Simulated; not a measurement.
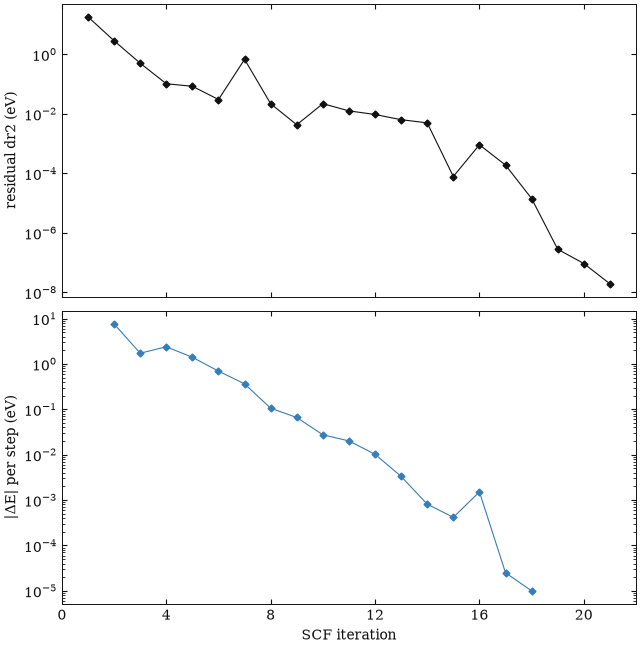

The plot shows the SCF iterations of a calculation: density residual dr2, step-to-step change of the Harris–Foulkes energy. Energy differences below 3 × 10⁻⁶ eV aren't drawn. dr2 is the charge part; the magnetisation has a residual of its own.

Program: an electronic-structure code.

```
crystal:
  lattice:
    - [5.76323685, 0.0, 0.0]
    - [-2.88161842, 4.99110952, 0.0]
    - [0.0, 0.0, 4.46024417]
  atoms:
    - { symbol: Eu, position: [0.0, 0.0, 0.0], spin: 7.0 }
    - { symbol: Ag, position: [0.3333333333, 0.6666666667, 0.0] }
    - { symbol: Ag, position: [0.6666666667, 0.3333333333, 0.0] }
    - { symbol: Ag, position: [0.5, 0.0, 0.5] }
    - { symbol: Ag, position: [0.5, 0.5, 0.5] }
    - { symbol: Ag, position: [0.0, 0.5, 0.5] }
basis:
  ecutwfc: 420
kpoints:
  mp_grid: { grid: [6, 6, 4] }
hamiltonian:
  xc: pbesol
scf:
  occupations: { method: gaussian, width: 0.1 }
  lower_state_search: "off"
output:
  forces: true
  stress: true
  eigenvalues: true
  populations: true
  hubbard: { sites: [{ species: Eu, l: f }] }
magnetization:
  spin_polarized: true
```

Launched with:
```bash
dft run input.yaml --threads 8 --pin off --max-ram 14336MiB --backend cpu --events-out ev --progress --plain --runs-dir out
```

How did this run end?

Converged, in 21 iterations. The residual falls unevenly and jumps up by a factor of two or more 3 times on the way down, most sharply at step 7 (by a factor of about 20). The program keeps the magnetisation out of the quasi-Newton mixer until iteration 12 and then restarts the mixer with it.

What is the residual at the start and at the end?

It starts near 20 and ends near 2 × 10⁻⁸ eV.

Cost: the PBEsol single point behind this (6 atoms in its input) took 7.3 s (wall time) on 8 threads of Arm Neoverse V2, with a peak memory of 0.85 GiB. The host was shared with other jobs. The program was a development build.
